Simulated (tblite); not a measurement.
# Run report: CH$_{6}$N$_{2}$Si$_{2}$, geometry relaxation

- system: CH$_{6}$N$_{2}$Si$_{2}$
- method: GFN2-xTB geometry optimisation, gas phase (tblite 0.8.0)

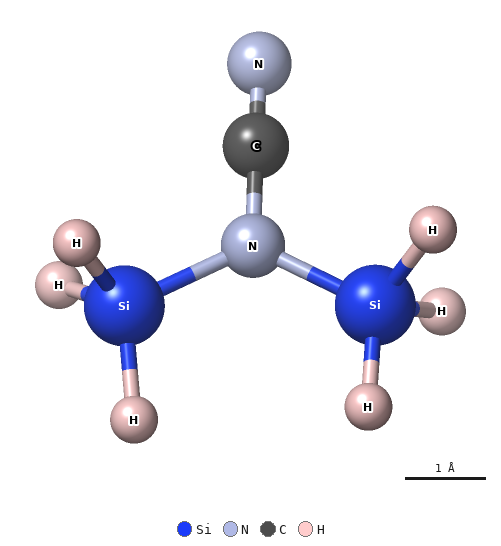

Figure 1. The input geometry (ball-and-stick view, seen at a tilt).

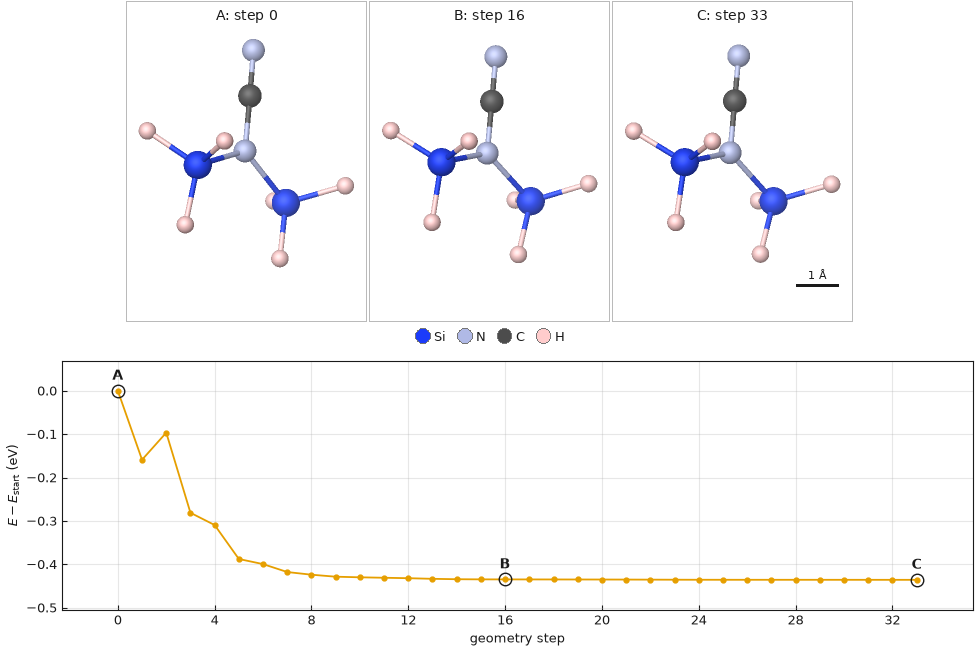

Figure 2. Frames of the relaxation (ball-and-stick view, seen at a tilt) above the curves, on which the letters mark them (steps are counted from 0).

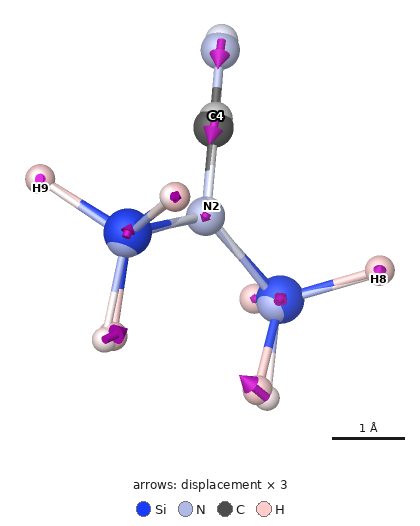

Figure 3. Start (faint) and end (solid) with the displacements as pink arrows, magnified 3 times (ball-and-stick view, seen at a tilt). The two geometries are laid on each other by the best rigid fit. The largest move after the best rigid fit is that of H7, 0.19 Å. By element the largest moves are H 0.19 Å, N 0.16 Å, C 0.13 Å, Si 0.07 Å. Distances before and after: N2–C4 1.405 → 1.315 Å, N2–Si3 1.817 → 1.761 Å, Si1–H6 1.495 → 1.461 Å, C4–N5 1.172 → 1.147 Å. Among the angles that change: N2–Si1–H7 115.9° → 103.7°, N2–Si3–H11 111.7° → 103.9°, H6–Si1–H8 104.7° → 111.7°. After 33 geometry steps the energy has fallen by 0.436 eV. The largest force component goes from 3.3 to 0.003 eV/Å. (Atoms are counted from 1 in the order of the input.)

The input and output of the run follow.

The input:
```
{"job": {"kind": "relax", "xc": "GFN2-xTB", "basis": "xTB"}, "charge": 0, "multiplicity": 1}
Si     1.579156    -0.378165    -0.163813
N     -0.017202     0.329161     0.076982
Si    -1.565793    -0.599843    -0.127747
C     -0.085784     1.679571     0.459206
N     -0.132553     2.814089     0.749262
H      2.311592     0.470771    -1.152232
H      1.601879    -1.766200    -0.541484
H      2.336060    -0.216579     1.105043
H     -2.494355     0.335339    -0.809513
H     -2.100227    -0.819541     1.240125
H     -1.358749    -1.841245    -0.878599
```

The first line tells a small driver script what to run in tblite; the rest is the geometry in Å.

Command:
```bash
OMP_NUM_THREADS=1 python <driver script> task.json out
```

Log:
```
step      E/eV     max force
  0    -395.02580    3.436
  1    -395.18487    4.655
  2    -395.12240    5.728
  3    -395.30707    0.715
  4    -395.33534    0.657
  5    -395.41359    0.498
  6    -395.42539    0.383
  7    -395.44369    0.312
  8    -395.44981    0.274
  9    -395.45441    0.161
 10    -395.45582    0.111
 11    -395.45685    0.092
 12    -395.45788    0.094
 13    -395.45930    0.116
 14    -395.46023    0.090
 15    -395.46055    0.045
 16    -395.46063    0.029
 17    -395.46070    0.023
 18    -395.46077    0.030
 19    -395.46085    0.026
 20    -395.46093    0.037
 21    -395.46104    0.043
 22    -395.46120    0.040
 23    -395.46136    0.037
 24    -395.46147    0.027
 25    -395.46152    0.015
 26    -395.46154    0.011
 27    -395.46155    0.008
 28    -395.46156    0.009
 29    -395.46157    0.010
 30    -395.46159    0.015
 31    -395.46161    0.016
 32    -395.46163    0.010
 33    -395.46163    0.004
```

Trajectory as extended XYZ (Å, eV, eV/Å), 20 of the 34 frames kept, from step=0 to step=33:
```
11
Properties=species:S:1:pos:R:3:forces:R:3 step=0 energy=-395.02580
Si    1.5792   -0.3782   -0.1638    0.8730   1.3010   0.3580
N    -0.0172    0.3292    0.0770   -0.8090   2.0940   0.5480
Si   -1.5658   -0.5998   -0.1277    0.1150   1.1170   0.4560
C    -0.0858    1.6796    0.4592    0.0360  -0.3210  -0.2590
N    -0.1326    2.8141    0.7493    0.1160  -3.3370  -0.8090
H     2.3116    0.4708   -1.1522   -0.3710  -0.3170   0.1760
H     1.6019   -1.7662   -0.5415   -0.3840  -0.3070  -0.1390
H     2.3361   -0.2166    1.1050   -0.2740  -0.0980  -0.1880
H    -2.4944    0.3353   -0.8095    0.2830  -0.2680   0.0530
H    -2.1002   -0.8195    1.2401    0.2170  -0.0890  -0.3100
H    -1.3587   -1.8412   -0.8786    0.1990   0.2250   0.1140
11
Properties=species:S:1:pos:R:3:forces:R:3 step=2 energy=-395.12240
Si    1.6079   -0.3277   -0.1496   -0.6000  -0.2360   0.0150
N    -0.0451    0.4032    0.0959    0.5910  -4.7210  -1.3730
Si   -1.5586   -0.5545   -0.1097    0.2420   0.0740   0.0010
C    -0.0830    1.6089    0.4336   -0.3450   5.5300   1.4530
N    -0.1302    2.7391    0.7322    0.1240  -2.2820  -0.5710
H     2.2971    0.4592   -1.1467    0.0060   0.2020  -0.3050
H     1.5849   -1.7738   -0.5460   -0.3650   0.6920   0.1460
H     2.3257   -0.2201    1.0996    0.0530   0.0500   0.3950
H    -2.4834    0.3251   -0.8081   -0.0220   0.0790  -0.1360
H    -2.0912   -0.8235    1.2280    0.1210  -0.0610   0.0180
H    -1.3501   -1.8286   -0.8721    0.1970   0.6740   0.3560
11
Properties=species:S:1:pos:R:3:forces:R:3 step=3 energy=-395.30707
Si    1.5977   -0.3389   -0.1522   -0.0830   0.1000   0.0750
N    -0.0355    0.3604    0.0839    0.1680  -0.3160  -0.1440
Si   -1.5580   -0.5626   -0.1132    0.1060   0.2310   0.0850
C    -0.0851    1.6406    0.4433   -0.0780  -0.2820  -0.1520
N    -0.1304    2.7534    0.7356    0.0350  -0.6980  -0.1490
H     2.2999    0.4628   -1.1498   -0.1130   0.0430  -0.1280
H     1.5857   -1.7674   -0.5441   -0.3540   0.4350   0.0740
H     2.3281   -0.2191    1.1033   -0.0530   0.0180   0.1920
H    -2.4857    0.3276   -0.8093    0.0600   0.0020  -0.0780
H    -2.0921   -0.8231    1.2305    0.1310  -0.0600  -0.0520
H    -1.3505   -1.8264   -0.8709    0.1810   0.5270   0.2770
11
Properties=species:S:1:pos:R:3:forces:R:3 step=5 energy=-395.41359
Si    1.5993   -0.3143   -0.1396    0.4240  -0.1990  -0.0340
N    -0.0241    0.3186    0.0651    0.1060  -0.0930  -0.0880
Si   -1.5458   -0.5255   -0.0989   -0.4090  -0.2510  -0.0410
C    -0.0918    1.5842    0.4183    0.0780  -0.4590  -0.1240
N    -0.1274    2.6847    0.7220   -0.0560   0.4760   0.1340
H     2.2829    0.4654   -1.1634   -0.0460   0.1160  -0.0860
H     1.5392   -1.7206   -0.5371   -0.2570   0.0990   0.0070
H     2.3189   -0.2176    1.1245   -0.0400   0.0750   0.1450
H    -2.4764    0.3267   -0.8186   -0.0320   0.1810  -0.0930
H    -2.0748   -0.8308    1.2231    0.0220   0.0080   0.1930
H    -1.3259   -1.7635   -0.8381    0.2100   0.0460  -0.0130
11
Properties=species:S:1:pos:R:3:forces:R:3 step=7 energy=-395.44369
Si    1.6253   -0.3157   -0.1370    0.0510   0.0900   0.0100
N    -0.0152    0.2963    0.0524   -0.0660  -0.0140  -0.0310
Si   -1.5653   -0.5253   -0.0955   -0.0150   0.0470   0.0280
C    -0.0895    1.5610    0.4087    0.0820   0.2260   0.0790
N    -0.1293    2.6660    0.7191   -0.0340  -0.2550  -0.0760
H     2.2746    0.4744   -1.1741    0.0270   0.1000  -0.0520
H     1.5059   -1.7014   -0.5352   -0.1580  -0.2160  -0.0680
H     2.3138   -0.2119    1.1421    0.0210   0.0670   0.1150
H    -2.4757    0.3388   -0.8280   -0.0400   0.1480  -0.0450
H    -2.0678   -0.8329    1.2343   -0.0310   0.0240   0.1910
H    -1.3029   -1.7419   -0.8297    0.1650  -0.2170  -0.1530
11
Properties=species:S:1:pos:R:3:forces:R:3 step=9 energy=-395.45441
Si    1.6393   -0.3142   -0.1360   -0.1610   0.0120  -0.0080
N    -0.0135    0.2874    0.0456   -0.0290   0.0140   0.0050
Si   -1.5760   -0.5258   -0.0935    0.1190   0.0020  -0.0090
C    -0.0836    1.5519    0.4058    0.0280   0.0330   0.0160
N    -0.1325    2.6553    0.7167   -0.0150  -0.0980  -0.0280
H     2.2726    0.4842   -1.1814    0.0290   0.0420   0.0190
H     1.4824   -1.7033   -0.5376   -0.0670  -0.0730  -0.0200
H     2.3125   -0.2053    1.1560    0.0040   0.0470   0.0050
H    -2.4773    0.3526   -0.8342    0.0290   0.0360   0.0420
H    -2.0664   -0.8320    1.2496   -0.0040   0.0530   0.0260
H    -1.2836   -1.7434   -0.8338    0.0670  -0.0650  -0.0470
11
Properties=species:S:1:pos:R:3:forces:R:3 step=10 energy=-395.45582
Si    1.6376   -0.3141   -0.1362   -0.1070  -0.0250  -0.0140
N    -0.0142    0.2873    0.0452   -0.0100   0.0040   0.0040
Si   -1.5750   -0.5264   -0.0937    0.0710  -0.0330  -0.0160
C    -0.0820    1.5514    0.4060    0.0080  -0.0430  -0.0090
N    -0.1333    2.6540    0.7163   -0.0110   0.0030   0.0020
H     2.2733    0.4863   -1.1818    0.0100   0.0160   0.0460
H     1.4788   -1.7060   -0.5385   -0.0550  -0.0140  -0.0030
H     2.3126   -0.2035    1.1575   -0.0180   0.0390  -0.0360
H    -2.4771    0.3551   -0.8340    0.0520   0.0050   0.0590
H    -2.0666   -0.8307    1.2523    0.0120   0.0570  -0.0210
H    -1.2801   -1.7462   -0.8359    0.0480  -0.0100  -0.0120
11
Properties=species:S:1:pos:R:3:forces:R:3 step=12 energy=-395.45788
Si    1.6305   -0.3157   -0.1374    0.0510  -0.0500  -0.0180
N    -0.0156    0.2874    0.0449    0.0100  -0.0090  -0.0040
Si   -1.5704   -0.5294   -0.0949   -0.0360  -0.0570  -0.0120
C    -0.0801    1.5504    0.4063   -0.0280  -0.0460  -0.0140
N    -0.1349    2.6524    0.7158   -0.0020   0.0700   0.0230
H     2.2745    0.4893   -1.1787   -0.0240  -0.0230   0.0710
H     1.4715   -1.7102   -0.5397   -0.0460   0.0400   0.0110
H     2.3113   -0.1991    1.1562   -0.0480   0.0200  -0.0780
H    -2.4734    0.3581   -0.8298    0.0640  -0.0220   0.0570
H    -2.0661   -0.8255    1.2538    0.0290   0.0430  -0.0570
H    -1.2733   -1.7504   -0.8393    0.0320   0.0350   0.0190
11
Properties=species:S:1:pos:R:3:forces:R:3 step=14 energy=-395.46023
Si    1.6253   -0.3202   -0.1399    0.0880  -0.0140  -0.0090
N    -0.0166    0.2851    0.0433    0.0180   0.0000  -0.0040
Si   -1.5666   -0.5361   -0.0967   -0.0360  -0.0080   0.0040
C    -0.0797    1.5471    0.4057   -0.0520   0.0250   0.0030
N    -0.1371    2.6494    0.7156    0.0070   0.0230   0.0120
H     2.2738    0.4923   -1.1704   -0.0150  -0.0280   0.0280
H     1.4556   -1.7123   -0.5406   -0.0250   0.0160   0.0030
H     2.3057   -0.1914    1.1505   -0.0280  -0.0080  -0.0370
H    -2.4638    0.3615   -0.8208    0.0170  -0.0130   0.0050
H    -2.0627   -0.8158    1.2525    0.0130  -0.0030  -0.0180
H    -1.2599   -1.7523   -0.8420    0.0120   0.0100   0.0140
11
Properties=species:S:1:pos:R:3:forces:R:3 step=16 energy=-395.46063
Si    1.6275   -0.3213   -0.1405   -0.0010   0.0000  -0.0030
N    -0.0158    0.2845    0.0427    0.0080   0.0130   0.0000
Si   -1.5670   -0.5370   -0.0967    0.0180   0.0110   0.0030
C    -0.0818    1.5468    0.4054   -0.0260   0.0130   0.0010
N    -0.1371    2.6491    0.7159    0.0000   0.0030   0.0050
H     2.2732    0.4919   -1.1686    0.0100  -0.0060  -0.0090
H     1.4516   -1.7116   -0.5406   -0.0170  -0.0070  -0.0040
H     2.3039   -0.1905    1.1488    0.0000  -0.0090   0.0050
H    -2.4618    0.3616   -0.8195   -0.0030   0.0000  -0.0100
H    -2.0616   -0.8146    1.2518    0.0020  -0.0110   0.0060
H    -1.2571   -1.7515   -0.8414    0.0080  -0.0060   0.0060
11
Properties=species:S:1:pos:R:3:forces:R:3 step=17 energy=-395.46070
Si    1.6283   -0.3214   -0.1406   -0.0200   0.0010  -0.0010
N    -0.0153    0.2848    0.0427    0.0010   0.0140   0.0010
Si   -1.5668   -0.5367   -0.0966    0.0210   0.0070   0.0010
C    -0.0830    1.5471    0.4054   -0.0100   0.0040  -0.0010
N    -0.1371    2.6495    0.7161   -0.0050   0.0050   0.0050
H     2.2733    0.4915   -1.1687    0.0150  -0.0020  -0.0140
H     1.4509   -1.7115   -0.5407   -0.0150  -0.0070  -0.0040
H     2.3037   -0.1909    1.1487    0.0050  -0.0090   0.0110
H    -2.4618    0.3615   -0.8199   -0.0010  -0.0010  -0.0080
H    -2.0614   -0.8151    1.2519    0.0020  -0.0100   0.0050
H    -1.2568   -1.7515   -0.8411    0.0080  -0.0040   0.0060
11
Properties=species:S:1:pos:R:3:forces:R:3 step=19 energy=-395.46085
Si    1.6284   -0.3219   -0.1412   -0.0250   0.0040   0.0010
N    -0.0145    0.2866    0.0426   -0.0120   0.0100  -0.0020
Si   -1.5649   -0.5361   -0.0964    0.0000  -0.0050  -0.0020
C    -0.0862    1.5486    0.4054    0.0260   0.0000   0.0000
N    -0.1376    2.6507    0.7172   -0.0170   0.0100   0.0050
H     2.2747    0.4904   -1.1692    0.0130  -0.0040  -0.0120
H     1.4475   -1.7121   -0.5412   -0.0120   0.0040  -0.0010
H     2.3031   -0.1920    1.1487    0.0050  -0.0100   0.0080
H    -2.4612    0.3612   -0.8205    0.0070  -0.0080  -0.0020
H    -2.0607   -0.8161    1.2520    0.0080  -0.0040  -0.0050
H    -1.2549   -1.7521   -0.8401    0.0060   0.0050   0.0090
11
Properties=species:S:1:pos:R:3:forces:R:3 step=21 energy=-395.46104
Si    1.6266   -0.3223   -0.1421    0.0090   0.0080   0.0020
N    -0.0144    0.2897    0.0422   -0.0100   0.0010  -0.0060
Si   -1.5622   -0.5361   -0.0964   -0.0280  -0.0090   0.0000
C    -0.0883    1.5511    0.4057    0.0400   0.0130   0.0060
N    -0.1398    2.6529    0.7189   -0.0210   0.0070   0.0020
H     2.2776    0.4886   -1.1701   -0.0020  -0.0180   0.0050
H     1.4411   -1.7129   -0.5421   -0.0070   0.0210   0.0030
H     2.3024   -0.1939    1.1486   -0.0050  -0.0130  -0.0110
H    -2.4592    0.3603   -0.8210    0.0070  -0.0120  -0.0010
H    -2.0588   -0.8172    1.2518    0.0090  -0.0020  -0.0080
H    -1.2509   -1.7528   -0.8382    0.0070   0.0060   0.0070
11
Properties=species:S:1:pos:R:3:forces:R:3 step=23 energy=-395.46136
Si    1.6242   -0.3219   -0.1431    0.0280   0.0060   0.0020
N    -0.0148    0.2951    0.0411    0.0090  -0.0040  -0.0050
Si   -1.5598   -0.5362   -0.0962   -0.0180   0.0010   0.0020
C    -0.0886    1.5559    0.4065    0.0200   0.0170   0.0080
N    -0.1453    2.6568    0.7219   -0.0110  -0.0040  -0.0020
H     2.2823    0.4839   -1.1722   -0.0170  -0.0240   0.0210
H     1.4303   -1.7118   -0.5433    0.0010   0.0280   0.0040
H     2.3012   -0.1988    1.1485   -0.0130  -0.0110  -0.0250
H    -2.4562    0.3576   -0.8228   -0.0090  -0.0040  -0.0070
H    -2.0550   -0.8201    1.2510    0.0020   0.0010   0.0080
H    -1.2443   -1.7531   -0.8342    0.0080  -0.0060  -0.0060
11
Properties=species:S:1:pos:R:3:forces:R:3 step=24 energy=-395.46147
Si    1.6239   -0.3214   -0.1433    0.0140   0.0020   0.0020
N    -0.0147    0.2970    0.0406    0.0130  -0.0010  -0.0020
Si   -1.5596   -0.5360   -0.0959    0.0010   0.0060   0.0020
C    -0.0879    1.5577    0.4069    0.0050   0.0070   0.0040
N    -0.1476    2.6583    0.7230   -0.0040  -0.0050  -0.0030
H     2.2837    0.4815   -1.1728   -0.0140  -0.0160   0.0170
H     1.4268   -1.7104   -0.5436    0.0030   0.0190   0.0020
H     2.3007   -0.2012    1.1482   -0.0090  -0.0070  -0.0180
H    -2.4555    0.3564   -0.8240   -0.0150   0.0010  -0.0090
H    -2.0536   -0.8215    1.2509   -0.0020   0.0030   0.0140
H    -1.2421   -1.7530   -0.8326    0.0080  -0.0080  -0.0100
11
Properties=species:S:1:pos:R:3:forces:R:3 step=26 energy=-395.46154
Si    1.6243   -0.3211   -0.1432   -0.0070  -0.0020   0.0020
N    -0.0142    0.2979    0.0403    0.0040   0.0020   0.0020
Si   -1.5596   -0.5356   -0.0958    0.0090   0.0030  -0.0010
C    -0.0871    1.5585    0.4071   -0.0040  -0.0050  -0.0010
N    -0.1488    2.6589    0.7234    0.0000   0.0000  -0.0010
H     2.2837    0.4797   -1.1727   -0.0020   0.0000   0.0020
H     1.4257   -1.7089   -0.5436    0.0020   0.0000  -0.0030
H     2.3003   -0.2027    1.1475    0.0020  -0.0030   0.0010
H    -2.4561    0.3557   -0.8250   -0.0100  -0.0020  -0.0030
H    -2.0531   -0.8221    1.2514    0.0000   0.0070   0.0070
H    -1.2410   -1.7531   -0.8322    0.0050   0.0000  -0.0050
11
Properties=species:S:1:pos:R:3:forces:R:3 step=28 energy=-395.46156
Si    1.6240   -0.3212   -0.1431   -0.0010  -0.0020   0.0010
N    -0.0139    0.2982    0.0403   -0.0040   0.0000   0.0010
Si   -1.5590   -0.5354   -0.0958   -0.0030  -0.0010  -0.0010
C    -0.0873    1.5587    0.4072   -0.0010   0.0000   0.0000
N    -0.1491    2.6591    0.7234   -0.0010   0.0020   0.0000
H     2.2836    0.4793   -1.1723    0.0000   0.0020  -0.0020
H     1.4253   -1.7087   -0.5438    0.0010  -0.0040  -0.0040
H     2.3002   -0.2031    1.1473    0.0040  -0.0030   0.0050
H    -2.4566    0.3555   -0.8253   -0.0030  -0.0070   0.0010
H    -2.0529   -0.8216    1.2519    0.0040   0.0080  -0.0020
H    -1.2403   -1.7532   -0.8325    0.0030   0.0060  -0.0010
11
Properties=species:S:1:pos:R:3:forces:R:3 step=30 energy=-395.46159
Si    1.6233   -0.3217   -0.1429    0.0120   0.0000   0.0000
N    -0.0138    0.2989    0.0404   -0.0060  -0.0040   0.0000
Si   -1.5582   -0.5353   -0.0959   -0.0150  -0.0030   0.0000
C    -0.0877    1.5592    0.4075    0.0010   0.0080   0.0020
N    -0.1500    2.6596    0.7237   -0.0010   0.0000   0.0000
H     2.2838    0.4787   -1.1720   -0.0010   0.0010   0.0000
H     1.4241   -1.7087   -0.5447    0.0000  -0.0040  -0.0030
H     2.3004   -0.2045    1.1473    0.0010  -0.0040   0.0020
H    -2.4576    0.3540   -0.8256    0.0020  -0.0090   0.0030
H    -2.0520   -0.8201    1.2524    0.0050   0.0060  -0.0080
H    -1.2382   -1.7528   -0.8329    0.0010   0.0080   0.0030
11
Properties=species:S:1:pos:R:3:forces:R:3 step=31 energy=-395.46161
Si    1.6230   -0.3220   -0.1427    0.0140   0.0010  -0.0010
N    -0.0138    0.2995    0.0405   -0.0050  -0.0040  -0.0010
Si   -1.5579   -0.5352   -0.0959   -0.0150  -0.0030   0.0010
C    -0.0880    1.5596    0.4077    0.0020   0.0090   0.0010
N    -0.1507    2.6600    0.7238   -0.0010  -0.0010   0.0000
H     2.2838    0.4781   -1.1719   -0.0010   0.0010   0.0020
H     1.4235   -1.7088   -0.5455    0.0000  -0.0030  -0.0010
H     2.3006   -0.2058    1.1476   -0.0020  -0.0040   0.0000
H    -2.4587    0.3525   -0.8260    0.0030  -0.0070   0.0030
H    -2.0511   -0.8186    1.2528    0.0040   0.0040  -0.0070
H    -1.2366   -1.7520   -0.8332    0.0000   0.0060   0.0040
11
Properties=species:S:1:pos:R:3:forces:R:3 step=33 energy=-395.46163
Si    1.6233   -0.3221   -0.1423    0.0020   0.0000  -0.0020
N    -0.0139    0.2996    0.0407    0.0010  -0.0010   0.0000
Si   -1.5584   -0.5350   -0.0959   -0.0010   0.0000   0.0010
C    -0.0881    1.5599    0.4078    0.0010   0.0020  -0.0010
N    -0.1511    2.6603    0.7238    0.0000  -0.0010   0.0000
H     2.2835    0.4779   -1.1718    0.0010   0.0030   0.0020
H     1.4237   -1.7088   -0.5462    0.0000   0.0000   0.0000
H     2.3010   -0.2071    1.1480   -0.0030  -0.0020  -0.0010
H    -2.4600    0.3509   -0.8263    0.0000  -0.0010  -0.0010
H    -2.0504   -0.8172    1.2530    0.0000   0.0000   0.0000
H    -1.2357   -1.7510   -0.8334   -0.0010  -0.0010   0.0020
```

Key numbers:

```tsv
quantity	value
outcome	converged
total energy	−395.4616 eV
hardware	1 CPU thread, shared host
wall time	1.4 s
peak memory	0.18 GiB
```

Hardware used: one thread of Intel Xeon Platinum 8259CL. The machine was shared with other jobs.
